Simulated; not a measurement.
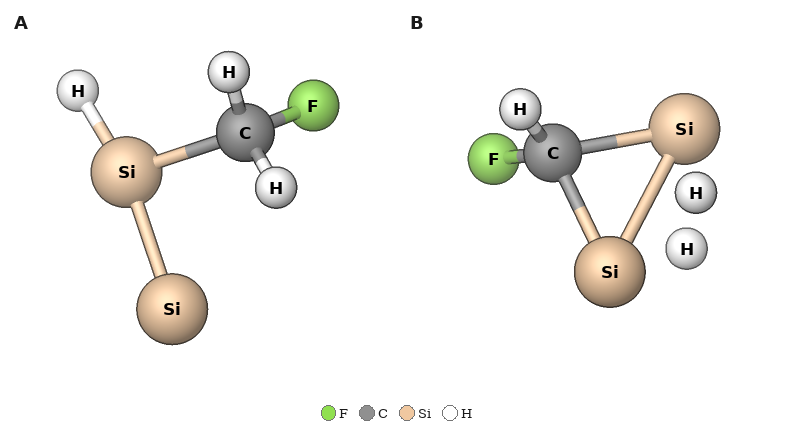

2 stationary structures of one formula. Geometries: PBE-D4/def2-SVP. Electronic energies: PBE-D4/def2-SVP, without zero-point energy. No frequency run is at hand to confirm each as a minimum. Each is one conformer, not always the lowest.

Question: Rank them by energy, lowest first.

Answer: B is lowest (Cs); A lies 70.7 kJ/mol above it (C1).

Of two timed runs behind this (inputs of 7 atoms), the shorter took 24 s of wall time and the longer 28 s, on 2 threads of Arm Neoverse V1. The hosts were shared with other jobs. The program was a development build.
